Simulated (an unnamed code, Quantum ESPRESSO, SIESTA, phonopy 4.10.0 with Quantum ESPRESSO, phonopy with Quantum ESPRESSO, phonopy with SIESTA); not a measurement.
# Li3TeCl (Pm-3m): converging finite-displacement phonons

Aim: how the phonons of Li3TeCl (Pm-3m) from displaced cells move with one setting.

Main program and level: Quantum ESPRESSO 7.5; DFT PBEsol, plane waves, GBRV ultrasoft pseudopotentials (first level).

The structure was built from a prototype and need not be the compound's stable phase.

### Step 1. The structure

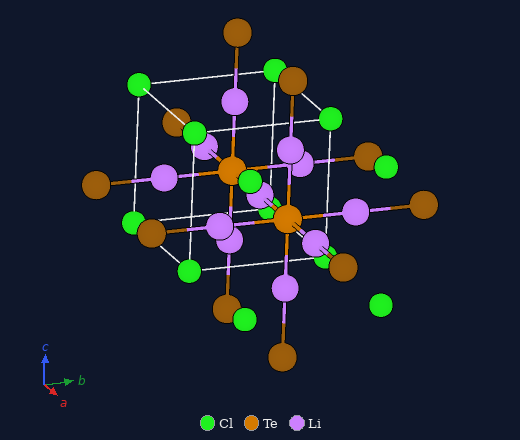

Start, viewed slightly off an axis; chlorine green, tellurium orange, lithium purple. 2×1×1 cells are drawn. Some periodic images of atoms are drawn too.

As a file:

```cif
data_structure
_symmetry_space_group_name_H-M 'Pm-3m'
_symmetry_Int_Tables_number 221
_cell_length_a 5.6430
_cell_length_b 5.6430
_cell_length_c 5.6430
_cell_angle_alpha 90.000
_cell_angle_beta 90.000
_cell_angle_gamma 90.000
_cell_volume 179.69
loop_
_atom_site_label
_atom_site_type_symbol
_atom_site_symmetry_multiplicity
_atom_site_Wyckoff_symbol
_atom_site_fract_x
_atom_site_fract_y
_atom_site_fract_z
_atom_site_occupancy
Cl1 Cl 1 a 0.00000 0.00000 0.00000 1
Te1 Te 1 b 0.50000 0.50000 0.50000 1
Li1 Li 3 c 0.50000 0.50000 0.00000 1
```

### Step 2. A probe with smearing

A cheap run with smearing and empty bands tells whether the crystal has a gap, which sets the smearing width and the k meshes later on.

This step: DFT PBEsol, scalar-relativistic, plane waves, PAW; PAW set soft_1 (unnamed code).

The input, input.yaml:

```yaml
crystal:
  lattice:
    - [5.643, 0.0, 0.0]
    - [0.0, 5.643, 0.0]
    - [0.0, 0.0, 5.643]
  atoms:
    - { symbol: Cl, position: [0.0, 0.0, 0.0] }
    - { symbol: Te, position: [0.5, 0.5, 0.5] }
    - { symbol: Li, position: [0.5, 0.5, 0.0] }
    - { symbol: Li, position: [0.5, 0.0, 0.5] }
    - { symbol: Li, position: [0.0, 0.5, 0.5] }
kpoints:
  mp_grid: { grid: [4, 4, 4] }
hamiltonian:
  xc: pbesol
  pseudopotentials: { kind: paw, paw: { folder: soft_1 }, xc_functional: pbe }
scf:
  occupations: { method: gaussian, width: 0.1 }
output:
  forces: true
  stress: true
  eigenvalues: true
```

The run is started by

```bash
$ dft run input.yaml --threads 4 --pin off --max-ram 9216MiB --backend cpu --events-out ev --progress --plain --runs-dir out
```

Numbers of over 12 decimals in the logs are rounded to 6 here.

Log:

```text
Engine: dft, aarch64-unknown-linux-gnu
Pseudopotentials: kind: paw
Pseudopotential: Cl, paw, valence charge 7, recommended cutoff 420 eV (normal), soft_1/Cl.paw
Pseudopotential: Te, paw, valence charge 16, recommended cutoff 420 eV (normal), soft_1/Te.paw
Pseudopotential: Li, paw, valence charge 3, recommended cutoff 420 eV (normal), soft_1/Li.paw
Functional definition: PBEsol
  exchange = pbesol_x
  correlation = pbesol_c
Crystal: 5 atoms, lattice volume = 179.693 Å³
Basis set: ecut = 420 eV, 3431 PW (Γ), exchange–correlation on 80×80×80 points (8 copies of the dense FFT grid, shifted against one another)
Bands: 21, of which v1, the nominal top of the filled ones, is band 16 counted from 1 (15 counted from 0)
Symmetry: 48 space group operations
Space group: Pm-3m (ITA 221), of the structure as read, at distance tolerance 5.6e-5 Å
k-points: 10 of 64
[...]
Σ components = -8575.771290   (vs F -8575.771290, Δ=0.00e0)
--- Forces (eV/Å), atoms counted from 1 ---
  atom   1  Cl     0.00000000     0.00000000     0.00000000
  atom   2  Te     0.00000000     0.00000000     0.00000000
  atom   3  Li     0.00000000     0.00000000    -0.00000000
  atom   4  Li    -0.00000000    -0.00000000    -0.00000000
  atom   5  Li     0.00000000     0.00000000    -0.00000000
  max |Σ_I F_I| component: 6.40e-29 eV/Å
--- Stress (GPa, compression-positive) ---
       -2.990776       0.000000       0.000000
        0.000000      -2.990776       0.000000
        0.000000      -0.000000      -2.990776
  P = ⅓ Tr σ = -2.9908 GPa (-29.908 kbar)
--- Band table (eV; the first three rows and the last of 10) ---
  k-point 0: bands = [... 12 lower, -1.5238, -0.7394, -0.7394, -0.7394, 2.1443, 4.1710, 4.1710, 6.6826]
  k-point 1: bands = [... 12 lower, -1.4254, -0.9567, -0.8174, -0.8174, 2.7714, 4.3845, 4.4230, 5.6320]
  k-point 2: bands = [... 12 lower, -1.2803, -1.1467, -0.9428, -0.9428, 3.6628, 4.4122, 4.9002, 5.1622]
  k-point 9: bands = [... 12 lower, -1.3349, -1.1350, -1.1350, -1.1350, 3.7594, 3.7594, 3.7594, 6.3804]
[key lines of the parts left out:]
SCF converged after 8 iterations
Free energy (F): -8575.771290 eV
Fermi energy:    0.750154 eV
```

It took 7.3 s on 4 threads of Arm Neoverse V1, shared host; peak memory 0.36 GiB; 11 s of CPU time.

Worked out from the results:

- pressure: -2.991 GPa
- gap on the k-mesh: 2.795 eV
- volume per atom: 35.94 Å³

A gap of 2.8 eV opens on this mesh, so the crystal is taken as an insulator; the start stands at -3.0 GPa.

### Step 3. The level's own cell, Quantum ESPRESSO PBEsol

A level has its own equilibrium cell, which is sought here; levels that aren't relaxed below take the first one's cell. Plane waves with GBRV ultrasoft potentials: the basis doesn't move with the atoms and converges with the cutoff.

This step: DFT PBEsol, plane waves, GBRV ultrasoft pseudopotentials (Quantum ESPRESSO 7.5).

The input, relax.py:

```python
import os
import numpy as np
from ase.io import read, write
from ase.calculators.espresso import Espresso, EspressoProfile
from ase.constraints import FixSymmetry
from ase.optimize import BFGS
from ase.filters import FrechetCellFilter

def calculator(label):
    return Espresso(profile=EspressoProfile(command='mpirun -n 4 pw.x -nk 4', pseudo_dir=os.path.abspath('pseudo')), directory=label,
                    pseudopotentials={'Cl': 'Cl.upf', 'Te': 'Te.upf', 'Li': 'Li.upf'}, kpts=(4, 4, 4),
                    input_data=dict(ecutwfc=61.0, ecutrho=366.0, occupations='smearing', smearing='gaussian', degauss=0.002, conv_thr=1e-10,
                                    mixing_beta=0.7, electron_maxstep=200, tprnfor=True, tstress=True, disk_io='none'))

atoms = read('POSCAR')
atoms.set_constraint(FixSymmetry(atoms, symprec=1e-3))
atoms.calc = calculator('relax')
opt = BFGS(FrechetCellFilter(atoms), trajectory='relax.traj')
if not opt.run(fmax=0.002, steps=80):
    raise RuntimeError('relaxation not converged')
print('cell', atoms.cell.cellpar().round(4), 'volume per atom', round(atoms.get_volume() / len(atoms), 4))
```

The input, POSCAR:

```
Cl Te Li
 1.0000000000000000
     5.6429999999999998    0.0000000000000000    0.0000000000000000
     0.0000000000000000    5.6429999999999998    0.0000000000000000
     0.0000000000000000    0.0000000000000000    5.6429999999999998
 Cl  Te  Li 
   1   1   3
Direct
  0.0000000000000000  0.0000000000000000  0.0000000000000000
  0.5000000000000000  0.5000000000000000  0.5000000000000000
  0.5000000000000000  0.5000000000000000  0.0000000000000000
  0.5000000000000000  0.0000000000000000  0.5000000000000000
  0.0000000000000000  0.5000000000000000  0.5000000000000000
```

The run is started by

```bash
$ python relax.py
```

Log:

```text
[clock times left out]
Step          Energy          fmax
BFGS:    0    -1402.322321        0.668854
BFGS:    1    -1402.341344        0.658993
BFGS:    2    -1402.667950        0.419689
BFGS:    3    -1402.830496        0.109839
BFGS:    4    -1402.840225        0.019663
BFGS:    5    -1402.840538        0.000722
cell [ 5.137  5.137  5.137 90.    90.    90.   ] volume per atom 27.1125
```

Hardware: 4 MPI ranks.

Step by step:

| step | energy less that of the first step (eV) | volume (Å³) |
| --- | --- | --- |
| 1 | 0.0000 | 179.69 |
| 2 | -0.0190 | 178.67 |
| 3 | -0.3456 | 158.46 |
| 4 | -0.5082 | 140.54 |
| 5 | -0.5179 | 134.69 |
| 6 | -0.5182 | 135.56 |

| conventional cell, symmetrised | before | after | change |
| --- | --- | --- | --- |
| a (Å) | 5.643 | 5.137 | -9.0 % |
| b (Å) | 5.643 | 5.137 | -9.0 % |
| c (Å) | 5.643 | 5.137 | -9.0 % |
| volume (Å³/atom) | 35.94 | 27.11 | -24.6 % |

Final coordinates:

```xyz
5
Lattice="5.1370 0.0000 0.0000 0.0000 5.1370 0.0000 0.0000 0.0000 5.1370" Properties=species:S:1:pos:R:3 pbc="T T T"
Cl    0.0000    0.0000    0.0000
Te    2.5685    2.5685    2.5685
Li    2.5685    2.5685    0.0000
Li    2.5685    0.0000    2.5685
Li    0.0000    2.5685    2.5685
```

Worked out from the results:

* volume per atom: 27.11 Å³

The cutoff is raised for this step, since the stress converges more slowly than the forces and a low one would shrink the cell.

### Step 4. Forces on displaced atoms, Quantum ESPRESSO PBEsol (own cell)

At the zone centre all cells move alike, so single atoms of the unit cell are moved, by 0.02 Å along the few directions that symmetry leaves unlike. A plane-wave run of another program serves as the yardstick of the series.

The input, forces.py:

```python
import os
import numpy as np
from ase.io import read, write
from ase.calculators.espresso import Espresso, EspressoProfile
from glob import glob

def calculator(label):
    return Espresso(profile=EspressoProfile(command='mpirun -n 4 pw.x -nk 4', pseudo_dir=os.path.abspath('pseudo')), directory=label,
                    pseudopotentials={'Cl': 'Cl.upf', 'Te': 'Te.upf', 'Li': 'Li.upf'}, kpts=(4, 4, 4),
                    input_data=dict(ecutwfc=45.0, ecutrho=270.0, occupations='smearing', smearing='gaussian', degauss=0.002, conv_thr=1e-10,
                                    mixing_beta=0.7, electron_maxstep=200, tprnfor=True, tstress=False, disk_io='none'))

forces = []
for name in sorted(glob('POSCAR-*')):
    atoms = read(name, format='vasp')
    atoms.calc = calculator(name.replace('POSCAR', 'disp'))
    forces.append(atoms.get_forces())
    print(name, 'energy', round(atoms.get_potential_energy(), 6), 'eV  largest force', round(float(abs(forces[-1]).max()), 5), 'eV/A', flush=True)
np.save('forces.npy', np.array(forces))
```

The input, POSCAR:

```
Cl Te Li
 1.0000000000000000
     5.1370454000000025    0.0000000000000000    0.0000000000000000
     0.0000000000000000    5.1370454000000025    0.0000000000000000
     0.0000000000000000    0.0000000000000000    5.1370454000000025
 Cl  Te  Li 
   1   1   3
Direct
  0.0000000000000000  0.0000000000000000  0.0000000000000000
  0.5000000000000000  0.5000000000000000  0.5000000000000000
  0.5000000000000000  0.5000000000000000  0.0000000000000000
  0.5000000000000000  0.0000000000000000  0.5000000000000000
  0.0000000000000000  0.5000000000000000  0.5000000000000000
```

The input, displace.py:

```python
import phonopy
from phonopy.interface.calculator import read_crystal_structure, write_supercells_with_displacements

cell, info = read_crystal_structure('POSCAR', interface_mode='vasp')
ph = phonopy.Phonopy(cell, supercell_matrix=[1, 1, 1], primitive_matrix='P')
ph.generate_displacements(distance=0.02)
write_supercells_with_displacements('vasp', ph.supercell, ph.supercells_with_displacements)
ph.save('phonopy_disp.yaml')
print(len(ph.supercells_with_displacements), 'displaced supercells of', len(ph.supercell), 'atoms')
```

The run is started by

```bash
$ python displace.py
$ python forces.py
```

Log:

```text
POSCAR-001 energy -1402.838772 eV  largest force 0.01196 eV/A
POSCAR-002 energy -1402.837464 eV  largest force 0.12275 eV/A
POSCAR-003 energy -1402.838117 eV  largest force 0.09007 eV/A
```

The largest force components lie between 0.012 and 0.12 eV/Å. The forces are taken at 45 Ry, well under the cutoff of the relaxation, so they carry a larger basis error.

### Step 5. From forces to phonons, Quantum ESPRESSO PBEsol (own cell)

Forces over shifts give the constants, symmetry fills in the rest, and the drift of the forces is removed so that the acoustic modes vanish at Γ.

The input, phonons.py:

```python
import numpy as np
import phonopy

ph = phonopy.load('phonopy_disp.yaml', produce_fc=False, is_nac=False)
f = np.load('forces.npy')
ph.forces = f - f.mean(axis=1, keepdims=True)
ph.produce_force_constants()
ph.symmetrize_force_constants()
ph.run_qpoints([[0, 0, 0]])
print('THz', np.round(ph.qpoints.frequencies[0], 3))
ph.set_irreps([0, 0, 0], degeneracy_tolerance=0.05)
ph.show_irreps()
```

The run is started by

```bash
$ python phonons.py
```

Log:

```text
THz [-5.265 -5.265 -5.265 -4.868 -4.868 -4.868 -0.    -0.    -0.     2.193
  2.193  2.193 15.334 15.334 15.334]

-------------------------------
  Irreducible representations
-------------------------------
q-point: [0. 0. 0.]
Point group: m-3m
Point group at q-point: m-3m

Original rotation matrices:

     1         2         3         4         5         6
 --------  --------  --------  --------  --------  --------
  1  0  0  -1  0  0   0 -1  0   0  1  0  -1  0  0   1  0  0
  0  1  0   0 -1  0   1  0  0  -1  0  0   0 -1  0   0  1  0
  0  0  1   0  0 -1   0  0  1   0  0 -1   0  0  1   0  0 -1

     7         8         9        10        11        12
 --------  --------  --------  --------  --------  --------
  0  1  0   0 -1  0   1  0  0  -1  0  0   0 -1  0   0  1  0
 -1  0  0   1  0  0   0 -1  0   0  1  0  -1  0  0   1  0  0
  0  0  1   0  0 -1   0  0 -1   0  0  1   0  0 -1   0  0  1

    13        14        15        16        17        18
 --------  --------  --------  --------  --------  --------
 -1  0  0   1  0  0   0  1  0   0 -1  0   0  0  1   0  0 -1
  0  1  0   0 -1  0   1  0  0  -1  0  0   1  0  0  -1  0  0
  0  0 -1   0  0  1   0  0 -1   0  0  1   0  1  0   0 -1  0

    19        20        21        22        23        24
 --------  --------  --------  --------  --------  --------
  0  0  1   0  0 -1   0  0  1   0  0 -1   0  0  1   0  0 -1
  0 -1  0   0  1  0  -1  0  0   1  0  0   0  1  0   0 -1  0
  1  0  0  -1  0  0   0 -1  0   0  1  0  -1  0  0   1  0  0

    25        26        27        28        29        30
 --------  --------  --------  --------  --------  --------
  0  0 -1   0  0  1   0  0 -1   0  0  1   0  0 -1   0  0  1
  1  0  0  -1  0  0   0 -1  0   0  1  0  -1  0  0   1  0  0
  0 -1  0   0  1  0  -1  0  0   1  0  0   0  1  0   0 -1  0

    31        32        33        34        35        36
 --------  --------  --------  --------  --------  --------
  0  0 -1   0  0  1   0  1  0   0 -1  0   1  0  0  -1  0  0
[...]
37        38        39        40        41        42
 --------  --------  --------  --------  --------  --------
[...]
43        44        45        46        47        48
 --------  --------  --------  --------  --------  --------
[...]
Transformation matrix:

 1.000  0.000  0.000
 0.000  1.000  0.000
 0.000  0.000  1.000

Rotation matrices after transformation matrix:

     E         i        C4        S4       C4^2       sgh
 --------  --------  --------  --------  --------  --------
[...]
C4        S4       C4^2       sgh       C2        sgd
 --------  --------  --------  --------  --------  --------
[...]
C4^2       sgh       C2        sgd       C3        S6
 --------  --------  --------  --------  --------  --------
[...]
C2        sgd       C3        S6        C4        S4
 --------  --------  --------  --------  --------  --------
[...]
C3        S6        C2        sgd       C3        S6
 --------  --------  --------  --------  --------  --------
[...]
C4        S4        C3        S6        C4        S4
 --------  --------  --------  --------  --------  --------
[...]
0  1  0   0 -1  0   0  0  1   0  0 -1   0  0  1   0  0 -1
  1  0  0  -1  0  0   1  0  0  -1  0  0   0 -1  0   0  1  0

    C3        S6        C2        sgd       C3        S6
 --------  --------  --------  --------  --------  --------
  0 -1  0   0  1  0  -1  0  0   1  0  0   0 -1  0   0  1  0
  0  0  1   0  0 -1   0  0  1   0  0 -1   0  0 -1   0  0  1
 -1  0  0   1  0  0   0  1  0   0 -1  0   1  0  0  -1  0  0

    C2        sgd       C3        S6        C4        S4
 --------  --------  --------  --------  --------  --------
 -1  0  0   1  0  0   0  1  0   0 -1  0   1  0  0  -1  0  0
  0  0 -1   0  0  1   0  0 -1   0  0  1   0  0 -1   0  0  1
  0 -1  0   0  1  0  -1  0  0   1  0  0   0  1  0   0 -1  0

Character table:

  1 (  -5.265): T1u
    ( 3,   0.0) ( 3, 180.0) ( 1,   0.0) ( 1, 180.0) ( 1, 180.0) ( 1,   0.0)
    ( 1,   0.0) ( 1, 180.0) ( 1, 180.0) ( 1,   0.0) ( 1, 180.0) ( 1,   0.0)
    ( 1, 180.0) ( 1,   0.0) ( 1, 180.0) ( 1,   0.0) ( 0,   0.0) ( 0,   0.0)
    ( 1, 180.0) ( 1,   0.0) ( 0,   0.0) ( 0,   0.0) ( 1,   0.0) ( 1, 180.0)
    ( 0,   0.0) ( 0,   0.0) ( 1, 180.0) ( 1,   0.0) ( 0,   0.0) ( 0,   0.0)
    ( 1,   0.0) ( 1, 180.0) ( 0,   0.0) ( 0,   0.0) ( 1,   0.0) ( 1, 180.0)
    ( 0,   0.0) ( 0,   0.0) ( 1, 180.0) ( 1,   0.0) ( 0,   0.0) ( 0,   0.0)
    ( 1, 180.0) ( 1,   0.0) ( 0,   0.0) ( 0,   0.0) ( 1,   0.0) ( 1, 180.0)

  4 (  -4.868): T2u
    ( 3,   0.0) ( 3, 180.0) ( 1, 180.0) ( 1,   0.0) ( 1, 180.0) ( 1,   0.0)
    ( 1, 180.0) ( 1,   0.0) ( 1, 180.0) ( 1,   0.0) ( 1,   0.0) ( 1, 180.0)
    ( 1, 180.0) ( 1,   0.0) ( 1,   0.0) ( 1, 180.0) ( 0,   0.0) ( 0,   0.0)
    ( 1,   0.0) ( 1, 180.0) ( 0,   0.0) ( 0,   0.0) ( 1, 180.0) ( 1,   0.0)
    ( 0,   0.0) ( 0,   0.0) ( 1,   0.0) ( 1, 180.0) ( 0,   0.0) ( 0,   0.0)
    ( 1, 180.0) ( 1,   0.0) ( 0,   0.0) ( 0,   0.0) ( 1, 180.0) ( 1,   0.0)
    ( 0,   0.0) ( 0,   0.0) ( 1,   0.0) ( 1, 180.0) ( 0,   0.0) ( 0,   0.0)
    ( 1,   0.0) ( 1, 180.0) ( 0,   0.0) ( 0,   0.0) ( 1, 180.0) ( 1,   0.0)

  7 (   0.000): T1u
[...]
10 (   2.193): T1u
[...]
13 (  15.334): T1u
    ( 3,   0.0) ( 3, 180.0) ( 1,   0.0) ( 1, 180.0) ( 1, 180.0) ( 1,   0.0)
    ( 1,   0.0) ( 1, 180.0) ( 1, 180.0) ( 1,   0.0) ( 1, 180.0) ( 1,   0.0)
    ( 1, 180.0) ( 1,   0.0) ( 1, 180.0) ( 1,   0.0) ( 0,   0.0) ( 0,   0.0)
    ( 1, 180.0) ( 1,   0.0) ( 0,   0.0) ( 0,   0.0) ( 1,   0.0) ( 1, 180.0)
    ( 0,   0.0) ( 0,   0.0) ( 1, 180.0) ( 1,   0.0) ( 0,   0.0) ( 0,   0.0)
    ( 1,   0.0) ( 1, 180.0) ( 0,   0.0) ( 0,   0.0) ( 1,   0.0) ( 1, 180.0)
    ( 0,   0.0) ( 0,   0.0) ( 1, 180.0) ( 1,   0.0) ( 0,   0.0) ( 0,   0.0)
    ( 1, 180.0) ( 1,   0.0) ( 0,   0.0) ( 0,   0.0) ( 1,   0.0) ( 1, 180.0)
```

Numbers from this step:

| Property | Result |
| --- | --- |
| highest optical zone-centre mode (no LO-TO term) | 511.5 cm⁻¹ |
| lowest optical zone-centre mode | -175.6 cm⁻¹ |

No LO-TO term; unit eigenvectors of the mass-weighted matrix. The modes at Γ (shares of kinetic energy by element, %) (negative means imaginary):

| mode | frequency (cm⁻¹) | symmetry | Cl % | Te % | Li % |
| --- | --- | --- | --- | --- | --- |
| 1 | -175.6 | T1u | 21 | 0 | 79 |
| 2 | -175.6 | T1u | 21 | 0 | 79 |
| 3 | -175.6 | T1u | 21 | 0 | 79 |
| 4 | -162.4 | T2u | 0 | 0 | 100 |
| 5 | -162.4 | T2u | 0 | 0 | 100 |
| 6 | -162.4 | T2u | 0 | 0 | 100 |
| 7 | 0.0 | T1u | 19 | 69 | 11 |
| 8 | 0.0 | T1u | 19 | 69 | 11 |
| 9 | 0.0 | T1u | 19 | 69 | 11 |
| 10 | 73.1 | T1u | 60 | 26 | 14 |
| 11 | 73.1 | T1u | 60 | 26 | 14 |
| 12 | 73.1 | T1u | 60 | 26 | 14 |
| 13 | 511.5 | T1u | 0 | 5 | 95 |
| 14 | 511.5 | T1u | 0 | 5 | 95 |
| 15 | 511.5 | T1u | 0 | 5 | 95 |

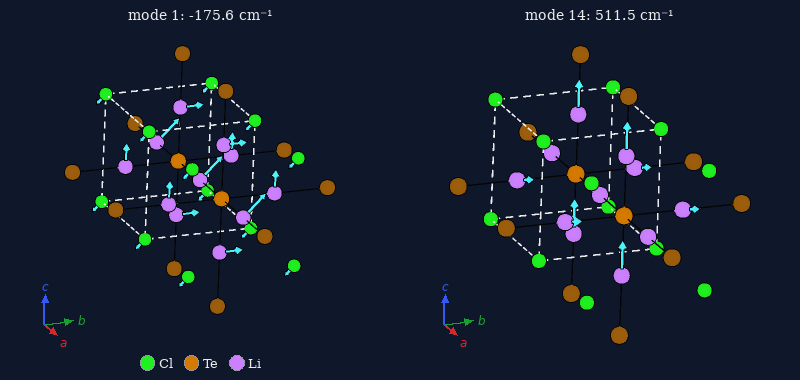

Displacement patterns of modes 1 and 14 at Γ; arrows are exaggerated. 2×1×1 cells are drawn. Some periodic images of atoms are drawn too.

The lowest optical mode at Γ is imaginary, 176i cm⁻¹.

### Step 6. Forces on displaced atoms, energy shift 0.001 Ry

The energy shift sets how far the orbitals reach: a small one means longer, softer and dearer orbitals. Strictly confined atomic orbitals (TZP) keep the basis small; forces then carry an error of the basis and a ripple from the real-space grid.

This step: DFT PBEsol, numerical atomic orbitals (TZP), PseudoDojo norm-conserving pseudopotentials converted to PSML (SIESTA 5.4.2).

The input, forces.py:

```python
import os
import numpy as np
from ase.io import read, write
from ase.units import Rydberg
from ase.calculators.siesta import Siesta
from ase.calculators.siesta.parameters import Species
from glob import glob

def calculator(label):
    return Siesta(label='siesta', directory=label, command='mpirun -n 4 siesta < PREFIX.fdf > PREFIX.out', xc='PBEsol', basis_set='TZP',
                  energy_shift=0.001 * Rydberg, mesh_cutoff=800 * Rydberg, spin='non-polarized', pseudo_path=os.path.abspath('pseudo'), symlink_pseudos=True,
                  species=[Species(symbol=e, basis_set='TZP', pseudopotential=e + '.psml') for e in ['Cl', 'Te', 'Li']],
                  fdf_arguments={'kgrid.MonkhorstPack': ['4 0 0 0.0', '0 4 0 0.0', '0 0 4 0.0'], 'SCF.DM.Tolerance': 1e-6, 'MaxSCFIterations': 200, 'SCF.MustConverge': True,
                                 'ElectronicTemperature': '0.01 eV', 'SCF.Mixer.Weight': 0.2, 'SCF.Mixer.History': 8, 'Diag.ParallelOverK': True, 'PAO.Polarization.NonPerturbative': True,
                                 'Grid.CellSampling': ['0.5 0.5 0.0', '0.5 0.0 0.5', '0.0 0.5 0.5']})

forces = []
for name in sorted(glob('POSCAR-*')):
    atoms = read(name, format='vasp')
    atoms.calc = calculator(name.replace('POSCAR', 'disp'))
    forces.append(atoms.get_forces())
    print(name, 'energy', round(atoms.get_potential_energy(), 6), 'eV  largest force', round(float(abs(forces[-1]).max()), 5), 'eV/A', flush=True)
np.save('forces.npy', np.array(forces))
```

POSCAR is that of step 4.

displace.py is that of step 4.

The run is started by

```bash
$ python displace.py
$ python forces.py
```

Log:

```text
POSCAR-001 energy -3882.105208 eV  largest force 0.01185 eV/A
POSCAR-002 energy -3882.103799 eV  largest force 0.1323 eV/A
POSCAR-003 energy -3882.10449 eV  largest force 0.09839 eV/A
```

The largest force components lie between 0.012 and 0.13 eV/Å.

(Part 1 of 3 ends here.)

[Host names and launcher messages were left out of these logs when they were recorded.]

[Logs are printed without paths, hosts, clocks, repeated set-up lines and the standing remarks that a program may print on its own settings, such as how far it seeks lower states.]

[Hosts, paths, dates, database ids (printed as entryN), source tags and the programs' standing remarks are cut or masked in the printed files.]
